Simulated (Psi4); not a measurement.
# Run report: PO, frequency calculation (part 1 of 2)

System: PO (Phosphorus monoxide), multiplicity 2.
Method: HF/jun-cc-pV(D+d)Z, UHF (Psi4 1.11).

The geometry comes from this level: GFN2-xTB.

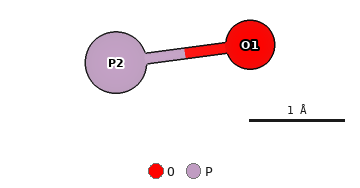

**Figure 1.** The structure (ball-and-stick view, seen at a tilt; atoms are numbered from 1 in the order of the input).

Input file (calc.py)
```python
import psi4

psi4.set_memory(1600000000)
psi4.set_num_threads(1)
psi4.core.set_output_file('output.dat', False)

geom = psi4.geometry("""
0 2
O      0.00000000     0.00000000     0.00000000
P      0.00000000     0.00000000     2.74972159
units au
no_reorient
no_com
""")

options = {'basis': 'jun-cc-pV(D+d)Z', 'reference': 'uhf'}
psi4.set_options(options)

energy_value, wavefunction = psi4.frequencies("hf", molecule=geom, return_wfn=True)
print('E =', round(energy_value, 9))
print('wavenumbers / cm^-1:', wavefunction.frequencies().np.round(1))
for k in ('ZPVE', 'ENTHALPY', 'GIBBS FREE ENERGY'):
    print(f'{k}: {psi4.variable(k):.8f} Eh')
```

Launched with:
```bash
python calc.py
```

Log
```
gradient() will perform analytic gradient computation.

   => Loading Basis Set <=

    Name: JUN-CC-PV(D+D)Z
    Role: ORBITAL
    Keyword: BASIS

         ---------------------------------------------------------
                                   SCF
                              UHF Reference
                        1 Threads,   1525 MiB Core
         ---------------------------------------------------------

  ==> Geometry <==

    Molecular point group: c2v
    Full point group: C_inf_v

    Geometry (in Bohr), charge = 0, multiplicity = 2:

       Center              X                  Y                   Z               Mass
    ------------   -----------------  -----------------  -----------------  -----------------
         O            0.000000000000     0.000000000000     0.000000000000    15.994914619570
         P            0.000000000000     0.000000000000     2.749721590000    30.973761998420

  Running in c2v symmetry.

  Rotational constants: A = ************  B =      0.25705  C =      0.25705 [cm^-1]
  Rotational constants: A = ************  B =   7706.25773  C =   7706.25773 [MHz]
  Nuclear repulsion =   43.640781829116015

  Charge       = 0
  Multiplicity = 2
  Electrons    = 23
  Nalpha       = 12
  Nbeta        = 11

  ==> Algorithm <==

  SCF Algorithm Type is DF.
  DIIS enabled.
  MOM disabled.
  Fractional occupation disabled.
  Guess Type is SAD.
  Energy threshold   = 1.00e-08
  Density threshold  = 1.00e-08
  Integral threshold = 1.00e-12

  ==> Primary Basis <==

  Basis Set: JUN-CC-PV(D+D)Z
    Blend: JUN-CC-PV(D+D)Z
    Number of shells: 19
    Number of basis functions: 45
    Number of Cartesian functions: 48
    Spherical Harmonics?: true
    Max angular momentum: 2

   => Loading Basis Set <=

    Name: (JUN-CC-PV(D+D)Z AUX)
    Role: JKFIT
    Keyword: DF_BASIS_SCF

  ==> Integral Setup <==

  DFHelper Memory: AOs need 0.004 GiB; user supplied 1.118 GiB.
  SCF_SUBTYPE=INCORE selected. In-core MEM_DF algorithm will be used.
  Using in-core AOs.

  ==> MemDFJK: Density-Fitted J/K Matrices <==

    J tasked:                   Yes
    K tasked:                   Yes
    wK tasked:                   No
    Memory [MiB]:              1144
    Algorithm:                 Core
    Schwarz Cutoff:           1E-12
    Mask sparsity (%):       0.0000
    Fitting Condition:        1E-10

   => Auxiliary Basis Set <=

  Basis Set: (JUN-CC-PV(D+D)Z AUX)
    Blend: JUN-CC-PVDZ-JKFIT
    Number of shells: 66
    Number of basis functions: 200
    Number of Cartesian functions: 231
    Spherical Harmonics?: true
    Max angular momentum: 3

  Minimum eigenvalue in the overlap matrix is 5.5075218868E-03.
  Reciprocal condition number of the overlap matrix is 1.3547043509E-03.
    Using symmetric orthogonalization.

  ==> Pre-Iterations <==

  SCF Guess: Superposition of Atomic Densities via on-the-fly atomic UHF (no occupation information).

   -------------------------
    Irrep   Nso     Nmo
   -------------------------
     A1        22      22
     A2         3       3
     B1        10      10
     B2        10      10
   -------------------------
    Total      45      45
   -------------------------

  ==> Iterations <==

                           Total Energy        Delta E     RMS |[F,P]|

   @DF-UHF iter SAD:  -414.87432903159259   -4.14874e+02   0.00000e+00
   @DF-UHF iter   1:  -415.48759919036115   -6.13270e-01   1.75145e-02 DIIS/ADIIS
   @DF-UHF iter   2:  -415.49768560631696   -1.00864e-02   1.76691e-02 DIIS/ADIIS
   @DF-UHF iter   3:  -415.58259581617119   -8.49102e-02   1.22793e-03 DIIS/ADIIS
   @DF-UHF iter   4:  -415.58369428590794   -1.09847e-03   3.44697e-04 DIIS/ADIIS
   @DF-UHF iter   5:  -415.58381287909481   -1.18593e-04   1.34561e-04 DIIS/ADIIS
   @DF-UHF iter   6:  -415.58383998905833   -2.71100e-05   5.40206e-05 DIIS
   @DF-UHF iter   7:  -415.58384584027118   -5.85121e-06   2.24222e-05 DIIS
   @DF-UHF iter   8:  -415.58384699829526   -1.15802e-06   8.96534e-06 DIIS
   @DF-UHF iter   9:  -415.58384717245013   -1.74155e-07   4.58106e-06 DIIS
   @DF-UHF iter  10:  -415.58384722717358   -5.47234e-08   1.60830e-06 DIIS
   @DF-UHF iter  11:  -415.58384723385495   -6.68138e-09   8.11692e-07 DIIS
   @DF-UHF iter  12:  -415.58384723572067   -1.86571e-09   5.94648e-07 DIIS
   @DF-UHF iter  13:  -415.58384723705376   -1.33309e-09   5.23645e-07 DIIS
   @DF-UHF iter  14:  -415.58384723930322   -2.24946e-09   4.09269e-07 DIIS
   @DF-UHF iter  15:  -415.58384724172259   -2.41937e-09   2.05816e-07 DIIS
   @DF-UHF iter  16:  -415.58384724215222   -4.29623e-10   5.08394e-08 DIIS
   @DF-UHF iter  17:  -415.58384724216148   -9.26548e-12   1.55504e-08 DIIS
   @DF-UHF iter  18:  -415.58384724216143    5.68434e-14   3.04499e-09 DIIS
  Energy and wave function converged.

  ==> Post-Iterations <==

   @Spin Contamination Metric:   1.570862588E-02
   @S^2 Expected:                7.500000000E-01
   @S^2 Observed:                7.657086259E-01
   @S   Expected:                5.000000000E-01
   @S   Observed:                5.000000000E-01

    Orbital Energies [Eh]
    ---------------------

    Alpha Occupied:

       1A1   -80.034177     2A1   -20.599855     3A1    -7.573318
       1B1    -5.472618     4A1    -5.463817     1B2    -5.463726
       5A1    -1.382867     6A1    -0.768499     2B1    -0.613943
       7A1    -0.561494     2B2    -0.536783     3B1    -0.332864

    Alpha Virtual:

       3B2     0.000245     8A1     0.067629     9A1     0.080421
       4B1     0.094046     4B2     0.108296    10A1     0.213360
       5B1     0.253844     5B2     0.257320    11A1     0.266048
      12A1     0.398336     1A2     0.579029    13A1     0.580406
       6B1     0.651020     6B2     0.667111    14A1     0.697032
       7B1     0.705808     7B2     0.737666    15A1     0.900711
      16A1     1.171068     8B1     1.419440     8B2     1.442777
      17A1     1.474295    18A1     2.083512     2A2     2.924882
      19A1     2.924954     9B1     3.090495     9B2     3.097117
      20A1     3.643010    21A1     4.199111     3A2     4.199323
      10B2     4.276789    10B1     4.287783    22A1     4.439062

    Beta Occupied:

       1A1   -80.028817     2A1   -20.588315     3A1    -7.566997
       4A1    -5.461843     1B2    -5.460621     1B1    -5.446245
       5A1    -1.354672     6A1    -0.714040     2B2    -0.531309
       7A1    -0.518834     2B1    -0.512879

    Beta Virtual:

       3B2     0.011467     3B1     0.041022     8A1     0.071279
       9A1     0.084653     4B2     0.112796     4B1     0.135974
      10A1     0.218612     5B2     0.258025     5B1     0.264362
      11A1     0.278812    12A1     0.402607     1A2     0.639931
      13A1     0.640964     6B2     0.673089     6B1     0.703670
      14A1     0.706745     7B2     0.740664     7B1     0.776434
      15A1     0.912057    16A1     1.183985     8B2     1.446233
       8B1     1.460912    17A1     1.484306    18A1     2.092238
      19A1     2.950047     2A2     2.950079     9B2     3.100588
       9B1     3.119161    20A1     3.655358    21A1     4.205535
       3A2     4.205876    10B2     4.277183    10B1     4.294975
      22A1     4.442154

    Final Occupation by Irrep:
             A1    A2    B1    B2
    DOCC [     7,    0,    2,    2 ]
    SOCC [     0,    0,    1,    0 ]
    NA   [     7,    0,    3,    2 ]
    NB   [     7,    0,    2,    2 ]

  @DF-UHF Final Energy:  -415.58384724216143

   => Energetics <=

    Nuclear Repulsion Energy =             43.6407818291160154
    One-Electron Energy =                -661.4607255519010778
    Two-Electron Energy =                 202.2360964806236439
    Total Energy =                       -415.5838472421614256

  UHF NO Occupations:
  HONO-2 :    2 B1 1.9972629
  HONO-1 :    7 A1 1.9951074
  HONO-0 :    3 B1 1.0000000
  LUNO+0 :    8 A1 0.0048926
  LUNO+1 :    4 B1 0.0027371
  LUNO+2 :    9 A1 0.0001104
  LUNO+3 :    3 B2 0.0001065

Computation Completed

Properties will be evaluated at   0.000000,   0.000000,   0.000000 [a0]

Properties computed using the SCF density matrix

 Multipole Moments:

 ------------------------------------------------------------------------------------
     Multipole            Electronic (a.u.)      Nuclear  (a.u.)        Total (a.u.)
 ------------------------------------------------------------------------------------

 L = 1.  Multiply by 2.5417464519 to convert [e a0] to [Debye]
 Dipole X            :          0.0000000            0.0000000            0.0000000
 Dipole Y            :          0.0000000            0.0000000            0.0000000
 Dipole Z            :        -40.1917571           41.2458239            1.0540667
 Magnitude           :                                                    1.0540667

 ------------------------------------------------------------------------------------

	total time  =          2 seconds =       0.03 minutes

         ------------------------------------------------------------
                                   SCF GRAD
         ------------------------------------------------------------

  ==> Geometry <==

    Molecular point group: c2v
    Full point group: C_inf_v

    Geometry (in Bohr), charge = 0, multiplicity = 2:

       Center              X                  Y                   Z               Mass
    ------------   -----------------  -----------------  -----------------  -----------------
         O            0.000000000000     0.000000000000     0.000000000000    15.994914619570
         P            0.000000000000     0.000000000000     2.749721590000    30.973761998420

  Nuclear repulsion =   43.640781829116015

  ==> Basis Set <==

  Basis Set: JUN-CC-PV(D+D)Z
    Blend: JUN-CC-PV(D+D)Z
    Number of shells: 19
    Number of basis functions: 45
    Number of Cartesian functions: 48
    Spherical Harmonics?: true
    Max angular momentum: 2

  ==> DFJKGrad: Density-Fitted SCF Gradients <==

    Gradient:                    1
    J tasked:                  Yes
    K tasked:                  Yes
    wK tasked:                  No
    Integrals threads:           1
    Memory [MiB]:             1144
    Schwarz Cutoff:          1E-12
    Fitting Condition:       1E-10

   => Auxiliary Basis Set <=

  Basis Set: (JUN-CC-PV(D+D)Z AUX)
    Blend: JUN-CC-PVDZ-JKFIT
    Number of shells: 66
    Number of basis functions: 200
    Number of Cartesian functions: 231
    Spherical Harmonics?: true
    Max angular momentum: 3

  -Total Gradient:
     Atom            X                  Y                   Z
    ------   -----------------  -----------------  -----------------
       1        0.000000000000     0.000000000000    -0.002115723321
       2       -0.000000000000    -0.000000000000     0.002115723318

	total time  =          0 seconds =       0.00 minutes

  Based on options and gradient (rms=1.22E-03), recommend projecting translations and projecting rotations.
hessian() will perform analytic frequency computation.

   => Loading Basis Set <=

    Name: JUN-CC-PV(D+D)Z
    Role: ORBITAL
    Keyword: BASIS

         ---------------------------------------------------------
                                   SCF
                              UHF Reference
                        1 Threads,   1525 MiB Core
         ---------------------------------------------------------

  ==> Geometry <==

    Molecular point group: c2v
    Full point group: C_inf_v

    Geometry (in Bohr), charge = 0, multiplicity = 2:

       Center              X                  Y                   Z               Mass
    ------------   -----------------  -----------------  -----------------  -----------------
         O            0.000000000000     0.000000000000     0.000000000000    15.994914619570
         P            0.000000000000     0.000000000000     2.749721590000    30.973761998420

  Running in c2v symmetry.

  Rotational constants: A = ************  B =      0.25705  C =      0.25705 [cm^-1]
  Rotational constants: A = ************  B =   7706.25773  C =   7706.25773 [MHz]
  Nuclear repulsion =   43.640781829116015

  Charge       = 0
  Multiplicity = 2
  Electrons    = 23
  Nalpha       = 12
  Nbeta        = 11

  ==> Algorithm <==

  SCF Algorithm Type is DF.
  DIIS enabled.
  MOM disabled.
  Fractional occupation disabled.
  Guess Type is SAD.
  Energy threshold   = 1.00e-08
  Density threshold  = 1.00e-08
  Integral threshold = 1.00e-12

  ==> Primary Basis <==

  Basis Set: JUN-CC-PV(D+D)Z
    Blend: JUN-CC-PV(D+D)Z
    Number of shells: 19
    Number of basis functions: 45
    Number of Cartesian functions: 48
    Spherical Harmonics?: true
    Max angular momentum: 2

   => Loading Basis Set <=

    Name: (JUN-CC-PV(D+D)Z AUX)
    Role: JKFIT
    Keyword: DF_BASIS_SCF

  ==> Integral Setup <==

  DFHelper Memory: AOs need 0.004 GiB; user supplied 1.118 GiB.
  SCF_SUBTYPE=INCORE selected. In-core MEM_DF algorithm will be used.
  Using in-core AOs.

  ==> MemDFJK: Density-Fitted J/K Matrices <==

    J tasked:                   Yes
    K tasked:                   Yes
    wK tasked:                   No
    Memory [MiB]:              1144
    Algorithm:                 Core
    Schwarz Cutoff:           1E-12
    Mask sparsity (%):       0.0000
    Fitting Condition:        1E-10

   => Auxiliary Basis Set <=

  Basis Set: (JUN-CC-PV(D+D)Z AUX)
    Blend: JUN-CC-PVDZ-JKFIT
    Number of shells: 66
    Number of basis functions: 200
    Number of Cartesian functions: 231
    Spherical Harmonics?: true
    Max angular momentum: 3

  Minimum eigenvalue in the overlap matrix is 5.5075218868E-03.
  Reciprocal condition number of the overlap matrix is 1.3547043509E-03.
    Using symmetric orthogonalization.

  ==> Pre-Iterations <==

  SCF Guess: Superposition of Atomic Densities via on-the-fly atomic UHF (no occupation information).

   -------------------------
    Irrep   Nso     Nmo
   -------------------------
     A1        22      22
     A2         3       3
     B1        10      10
     B2        10      10
   -------------------------
    Total      45      45
   -------------------------

  ==> Iterations <==

                           Total Energy        Delta E     RMS |[F,P]|
```

The Psi4 run behind this (2 atoms in its input) took 12 s of wall time on one thread of Intel Xeon Platinum 8488C (Sapphire Rapids). The host was shared with other jobs.
